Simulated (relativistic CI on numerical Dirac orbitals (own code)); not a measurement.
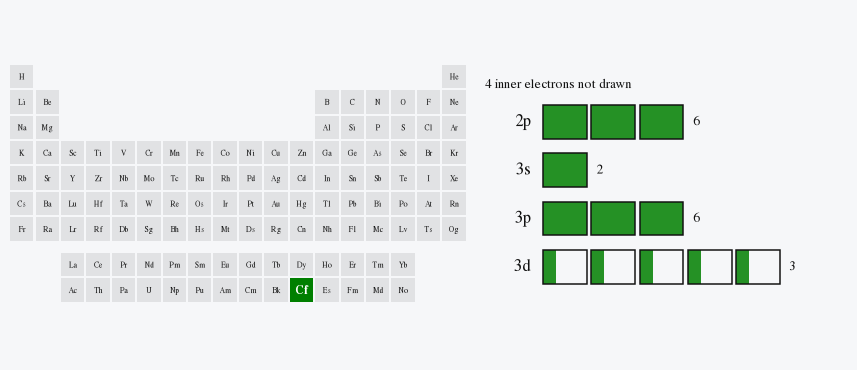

*Left, the place of californium in the periodic table; right, the outer shells of the leading configuration of the lowest level: a box for each of the 2l + 1 orbitals, shaded by the share of the shell that is filled, with the electron count at the right.*

# Cf⁷⁷⁺: relativistic CI calculation

System: Cf⁷⁷⁺.
Method: Dirac-Coulomb-Breit CI, KLI orbitals optimised for each configuration, model QED (radiative potential, 1s self-energy scaled to tabulated hydrogen-like ionisation energies), no configuration mixing (relativistic CI on numerical Dirac orbitals, in-house).

## Results in brief

```
           quantity                                                 value
            outcome                                             converged
       lowest level                        3s² 3p⁶ 3d³ [(3d₃/₂)³] J = 3/2
first excited level  3s² 3p⁶ 3d³ [(3d₃/₂)² 3d₅/₂] J = 5/2, 2,117,206 cm⁻¹
    levels computed                                                  9974
     SCF iterations                                                   227
           hardware                             1 CPU thread, shared host
          wall time                                                  17 s
```

## Remarks

Limits: only a limited list of configurations is included, so lower levels can be missing; only lines among the lowest 400 of 9974 levels are drawn, so those from 3s² 3p⁴ 3d⁵ and 3s 3p⁶ 3d⁴ are incomplete.

## Input file
```
atom Cf  Z=98  charge=77  electrons=21
nucleus A=251  rms_radius_fm=5.8435
hamiltonian dirac-coulomb  breit=on  qed=on  c_scale=1
orbitals kli  potential=per-configuration
slater_scale 1
correlation none
mixing off
configurations
  [Ar] 3d3
  [Ne] 3s2 3p5 3d4
  [Ne] 3s2 3p4 3d5
  [Ne] 3s 3p6 3d4
  [Ne] 3p6 3d5
  [Ne] 3s 3p5 3d5
  [Ar] 3d2 4s
  [Ar] 3d2 4p
  [Ne] 3s2 3p4 3d4 4s
  [Ar] 3d2 4d
  [Ne] 3s2 3p4 3d4 4p
  [Ne] 3s2 3p5 3d3 4s
  [Ar] 3d2 4f
  [Ne] 3s2 3p5 3d3 4p
  [Ne] 3s 3p5 3d4 4s
  [Ar] 3d 4s2
  [Ne] 3s 3p5 3d4 4p
  [Ar] 3d 4s 4p
  [Ne] 3s 3p6 3d3 4s
  [Ar] 3d2 5s
  [Ar] 3d 4s 4d
  [Ne] 3p6 3d4 4s
  [Ar] 3d 4p2
  [Ne] 3s2 3p5 3d2 4s2
  [Ar] 3d2 5p
  [Ne] 3s 3p6 3d3 4p
  [Ar] 3d 4p 4d
  [Ne] 3p6 3d4 4p
  [Ar] 3d2 5d
  [Ne] 3s2 3p5 3d2 4s 4p
  [Ar] 3d2 5f
  [Ne] 3s 3p6 3d2 4s2
  [Ne] 3s 3p6 3d2 4s 4p
end
```

The program writes its results to a structured record and prints no log; tables and figures of this report are taken from that record.

## The lowest 20 levels

| Configuration | Level | E (eV) | LS purity (%) | Landé g | Lifetime (s; – stable or not computed) |
| --- | --- | --- | --- | --- | --- |
| 3p⁶ 3d³ | [(3d₃/₂)³] J = 3/2 | 0 | 44 | 0.750 | – |
| 3p⁶ 3d³ | [(3d₃/₂)² 3d₅/₂] J = 5/2 | 262.5 | 77 | 1.048 | 5.1×10⁻⁹ |
| 3p⁶ 3d³ | [(3d₃/₂)² 3d₅/₂] J = 3/2 | 271.3 | 38 | 1.133 | 6.5×10⁻⁹ |
| 3p⁶ 3d³ | [(3d₃/₂)² 3d₅/₂] J = 9/2 | 274.2 | 51 | 1.006 | 4.8×10³ |
| 3p⁶ 3d³ | [(3d₃/₂)² 3d₅/₂] J = 7/2 | 276.7 | 51 | 1.014 | 1.0×10⁻⁵ |
| 3p⁶ 3d³ | [(3d₃/₂)² 3d₅/₂] J = 1/2 | 279.3 | 55 | 1.745 | 1.8×10⁻⁸ |
| 3p⁶ 3d³ | [(3d₃/₂)² 3d₅/₂] J = 5/2 | 316.7 | 53 | 1.179 | 9.1×10⁻⁸ |
| 3p⁵ 3d⁴ | [(3p₃/₂)³] J = 3/2 | 420.0 | 20 | 1.350 | 2.9×10⁻¹¹ |
| 3p⁶ 3d³ | [3d₃/₂ (3d₅/₂)²] J = 7/2 | 536.8 | 73 | 1.127 | 3.1×10⁻⁹ |
| 3p⁶ 3d³ | [3d₃/₂ (3d₅/₂)²] J = 9/2 | 543.2 | 47 | 1.113 | 5.2×10⁻⁹ |
| 3p⁶ 3d³ | [3d₃/₂ (3d₅/₂)²] J = 3/2 | 553.2 | 40 | 1.072 | 2.9×10⁻⁹ |
| 3p⁶ 3d³ | ²H₁₁/₂ | 555.3 | 100 | 1.068 | 1.4×10⁻⁸ |
| 3p⁶ 3d³ | [3d₃/₂ (3d₅/₂)²] J = 1/2 | 557.3 | 55 | 1.550 | 4.2×10⁻⁹ |
| 3p⁶ 3d³ | [3d₃/₂ (3d₅/₂)²] J = 5/2 | 557.8 | 46 | 1.321 | 5.0×10⁻⁹ |
| 3p⁶ 3d³ | [3d₃/₂ (3d₅/₂)²] J = 7/2 | 570.8 | 73 | 1.060 | 1.1×10⁻⁸ |
| 3p⁶ 3d³ | [3d₃/₂ (3d₅/₂)²] J = 5/2 | 573.4 | 49 | 1.059 | 8.0×10⁻⁹ |
| 3p⁶ 3d³ | [3d₃/₂ (3d₅/₂)²] J = 3/2 | 605.0 | 86 | 0.831 | 7.0×10⁻⁹ |
| 3p⁵ 3d⁴ | [(3p₃/₂)³ (3d₃/₂)³ 3d₅/₂] J = 5/2 | 673.2 | 30 | 1.431 | 2.7×10⁻¹¹ |
| 3p⁵ 3d⁴ | [(3p₃/₂)³ (3d₃/₂)³ 3d₅/₂] J = 1/2 | 684.3 | 27 | 1.676 | 1.2×10⁻¹¹ |
| 3p⁵ 3d⁴ | [(3p₃/₂)³ (3d₃/₂)³ 3d₅/₂] J = 3/2 | 685.3 | 25 | 1.300 | 4.0×10⁻¹¹ |

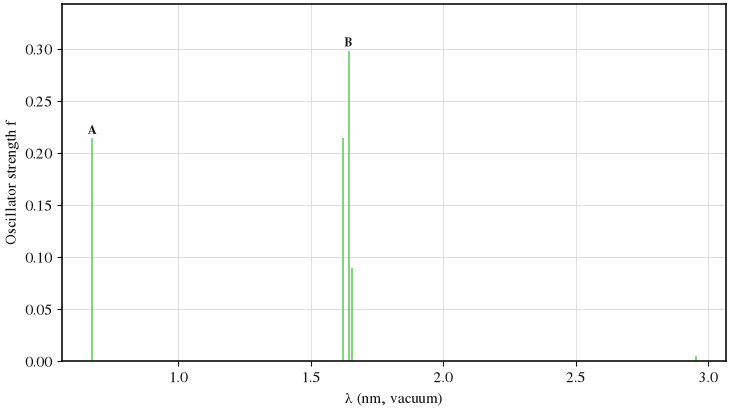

*Absorption lines from the lowest level (oscillator strengths f) for Cf⁷⁷⁺ (californium, Z = 98).*

A: 3s² 3p⁵ 3d⁴ [3p₁/₂] J = 1/2 ← 3s² 3p⁶ 3d³ [(3d₃/₂)³] J = 3/2, 0.6743 nm, f = 0.21; B: 3s² 3p⁵ 3d⁴ [(3p₃/₂)³ (3d₃/₂)³ 3d₅/₂] J = 5/2 ← 3s² 3p⁶ 3d³ [(3d₃/₂)³] J = 3/2, 1.643 nm, f = 0.30. The strongest, B, lies in the soft X-ray region.

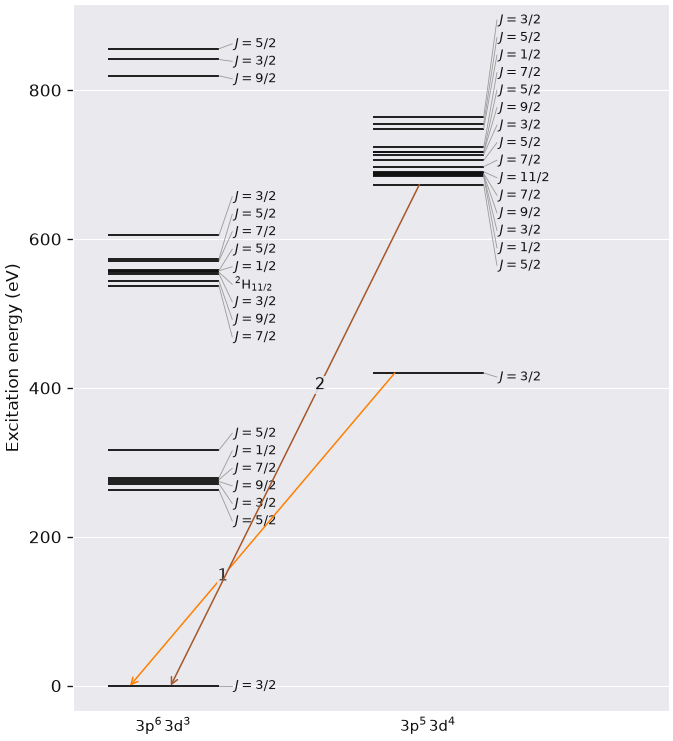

*Levels of Cf⁷⁷⁺ (californium, Z = 98) with 2 numbered transitions. Rates are at computed energies, in the length gauge.*

```tsv
No.	Upper	Lower	Type	λ (vacuum)	A (s⁻¹)
1	3p⁵ 3d⁴ [(3p₃/₂)³] J = 3/2	3p⁶ 3d³ [(3d₃/₂)³] J = 3/2	E1	2.952 nm	3.4×10¹⁰
2	3p⁵ 3d⁴ [(3p₃/₂)³ (3d₃/₂)³ 3d₅/₂] J = 5/2	3p⁶ 3d³ [(3d₃/₂)³] J = 3/2	E1	1.842 nm	3.6×10⁹
```

Line 1 has the largest rate; it falls in the soft X-ray region.

Time and hardware: the run behind this took 17 s on one thread (processor not recorded).
